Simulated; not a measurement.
C14H30FeN4 (Fe(fmdiPr)2) (quintet)

C14H30FeN4 (Fe(fmdiPr)2) (quintet), 49 atoms.

Geometry: r2SCAN-D4/def2-SVP.

Level of theory: UKS PBE0-D4/def2-TZVP.

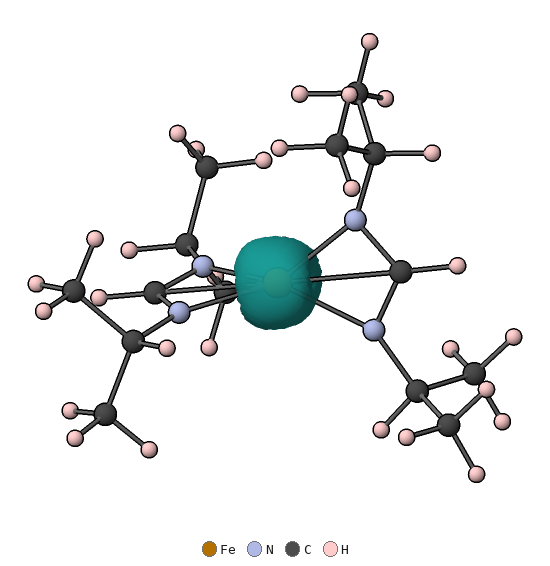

Figure 1. Isosurface of the spin density (α minus β) at +0.2 e/Å³ (teal), seen at a tilt.

**Which atoms carry the spin?**

The unpaired spin (4 electrons) lies mostly on Fe1 (about 3.7), in electrons by Hirshfeld's partition.

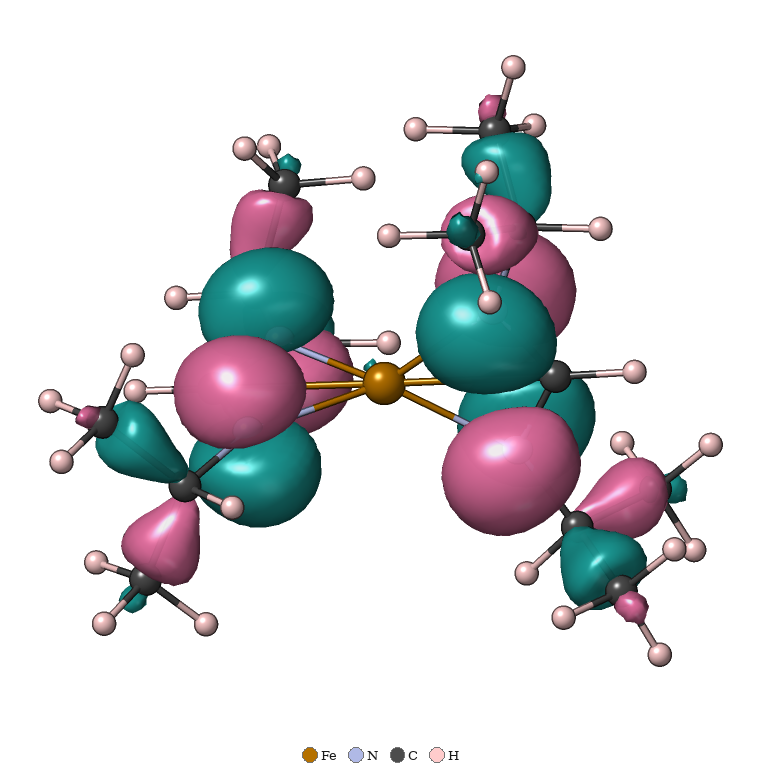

Figure 2. The HOMO−1 (α) at ±0.08 Å⁻³ᐟ² (teal and pink are the two phases), seen at a tilt.

**What is the character of this orbital?**

Its weight (Hirshfeld) is mainly on N7 (about 20 %), N2 (about 20 %), N31 (about 15 %) and N26 (about 15 %). Its energy is −5.73 eV.

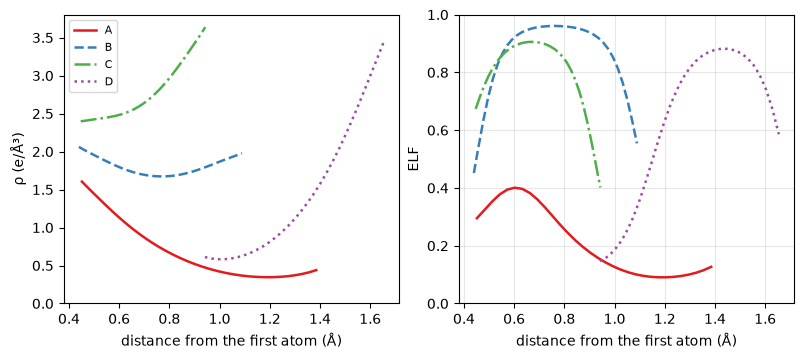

Figure 3. Electron density and ELF along straight lines between neighbouring atoms. The curves leave out the atomic cores.

**Which curve belongs to which contact (C–C, C–Fe, C–N and Fe–N)? The first atom named is at distance zero.**

Curve A: C–Fe (2.41 Å): the density is about 0.35 e/Å³ at the midpoint; the ELF is about 0.10 at the midpoint. Curve B: C–C (1.53 Å): ρ at the midpoint is about 1.7 e/Å³; the ELF peaks at about 0.95 between the atoms (localised, covalent bonding). Curve C: C–N (1.32 Å): ρ is about 2.6 e/Å³ halfway; the ELF peaks at about 0.90 between the atoms: a covalent bond. Curve D: Fe–N (2.04 Å): ρ at the midpoint is about 0.58 e/Å³; the ELF peaks at about 0.90 in the valence shell of N, 0.6 Å from its nucleus, and is about 0.20 at the midpoint.

The PBE0-D4/def2-TZVP single point behind this (49 atoms in its input) took 28 s of wall time on one NVIDIA H100 GPU, with 2 threads of AMD EPYC 7R13. Launch command: `dft run in.yaml --threads 2 --pin off --events-out ev --progress --plain --max-ram 32768MiB --backend cuda --devices 0, --max-vram 18GiB`. The host and GPU were shared with other jobs. The program was a development build.
